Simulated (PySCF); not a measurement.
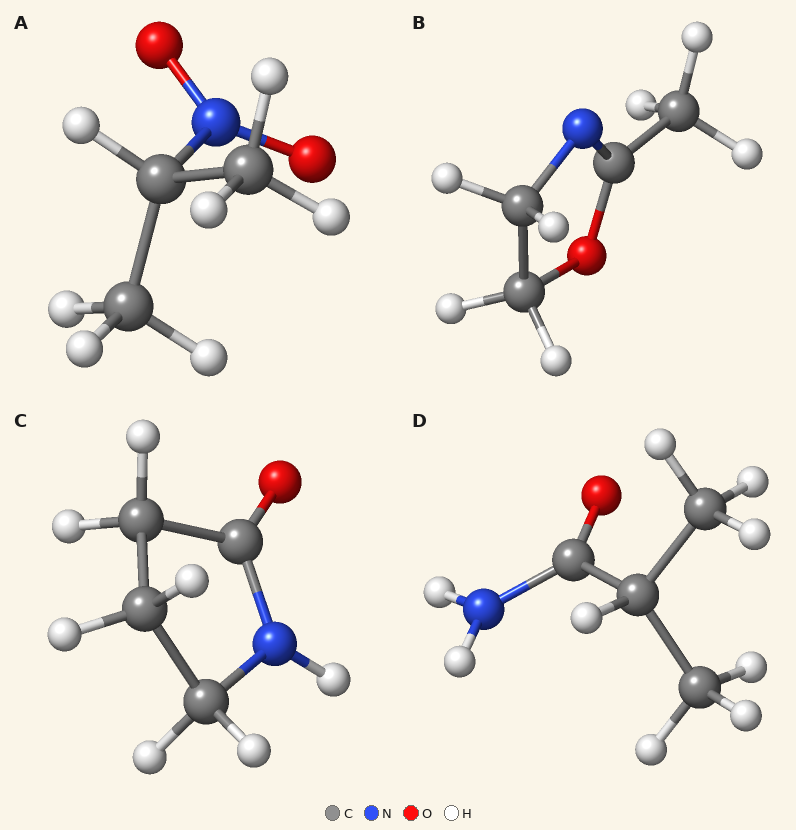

(Drawn from a calculation with PySCF.)

**Match each picture to its SMILES.**
(1) CC(C)C(N)=O
(2) CC(C)[N+](=O)[O-]
(3) O=C1CCCN1
(4) CC1=NCCO1

A is (2), B is (4), C is (3), D is (1).

Run times: 4 timed runs behind this (inputs of 13 to 15 atoms) took 36 to 84 s of wall time each, on one thread of Arm Neoverse V1 or Arm Neoverse V2. The hosts were shared with other jobs, which can slow a run.
